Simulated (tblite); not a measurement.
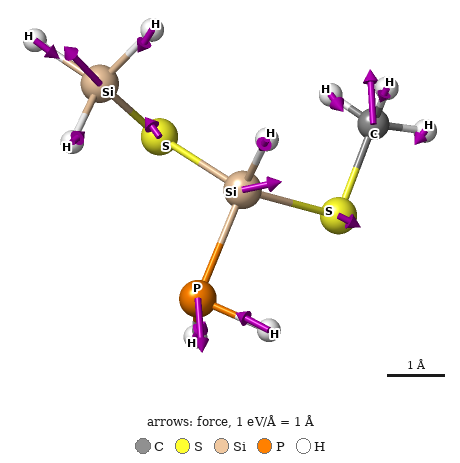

Starting geometry of CH9PS2Si2 with the computed forces as purple arrows. A ball-and-stick model, seen at a tilt.

The calculation used tblite 0.8.0, GFN2-xTB geometry optimisation, gas phase. 

> Is this structure relaxed? If not, where do the atoms go?

It isn't relaxed: the largest force vector, on a Si atom, is 1.15 eV/Å. The final displacements have little in common with the starting forces (cosine between the two patterns 0.14). The energy falls by 5.85 kcal/mol in 182 geometry steps. The largest move after the best rigid fit is that of an H atom, 1.65 Å. By element the largest moves are H 1.65 Å, S 1.17 Å, P 0.61 Å, Si 0.50 Å, C 0.25 Å. Among the contacts that change: H–P 1.421 → 1.379 Å, P–Si 2.202 → 2.240 Å, H–Si 1.492 → 1.456 Å, S–Si 2.127 → 2.157 Å. Bond angles that change, for instance: S–Si–H 109.4° → 101.4°, Si–S–Si 95.6° → 103.5°, S–Si–H 111.6° → 105.9°. Among other motions, groups turn about S–Si by about 55°.
